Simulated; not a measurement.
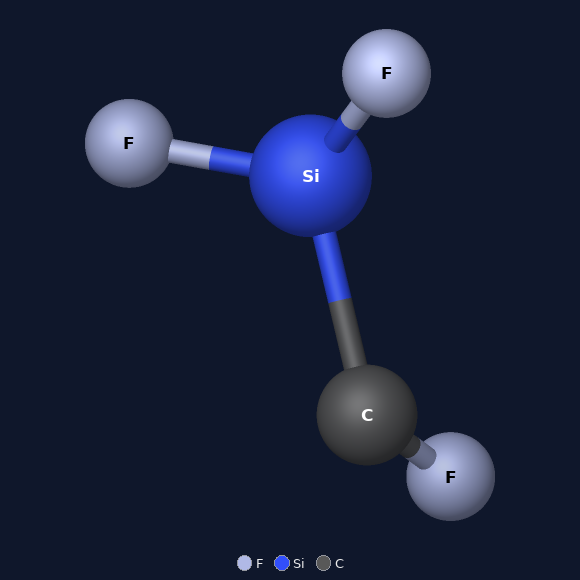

Charge +1, singlet. The computed structure is the end point of a PBE0-D4/def2-TZVP optimisation. No frequency run is at hand to confirm it as a minimum. Properties computed with RKS PBE0-D4/def2-TZVPP.

Predict the main results.

The species is CF3Si(+).
- HOMO energy (Kohn–Sham orbital): −14.41 eV
- LUMO energy (Kohn–Sham orbital): −10.49 eV
- HOMO–LUMO gap: 3.92 eV

Timing: the PBE0-D4/def2-TZVPP run behind this (5 atoms in its input) needed 2 s of wall time on 2 threads of Intel Xeon Platinum 8259CL. The host was shared, so the time is rough. The program was a development build.
